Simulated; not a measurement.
# Ga₂S₂ monolayer: electron bands in an electric field

Ga₂S₂ monolayer, with a = 3.591 Å in the plane. Calculated with the PBE functional (a plane-wave cutoff of 420 eV and 18 × 18 × 1 k-points). The field stands at right angles to the layer. Each panel has its zero at its own valence-band top.

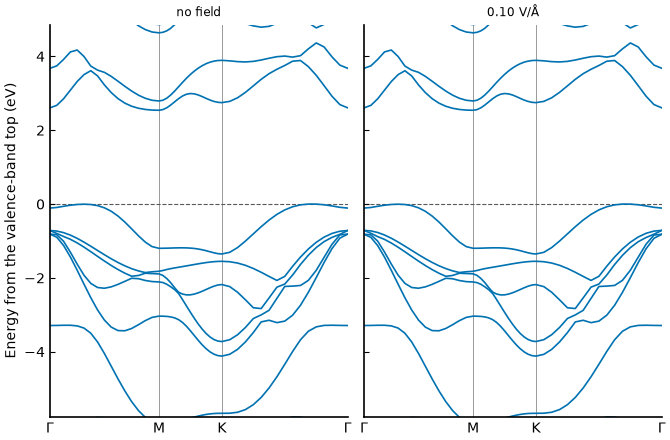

| field | gap on the path (eV) | smallest vertical gap (eV) | valence top | conduction bottom |
| --- | --- | --- | --- | --- |
| no field | 2.54 | 2.71 | between Γ and K (about 31 % of the way from Γ) | M |
| 0.10 V/Å | 2.54 | 2.71 | between Γ and K (about 31 % of the way from Γ) | M |

The gap on this path changes by less than 0.01 eV. Gaps from PBE tend to fall short of measured ones, often by a third or more.

Run times and hardware (PBE-D3(BJ), GaS, 4 atoms, k-mesh 18×18×1, cutoff 420 eV), all on 2 threads of Arm Neoverse V2, shared host:

| run | wall time |
| --- | --- |
| SCF, bands and DOS | 17 s |
| SCF and bands | 18 s |
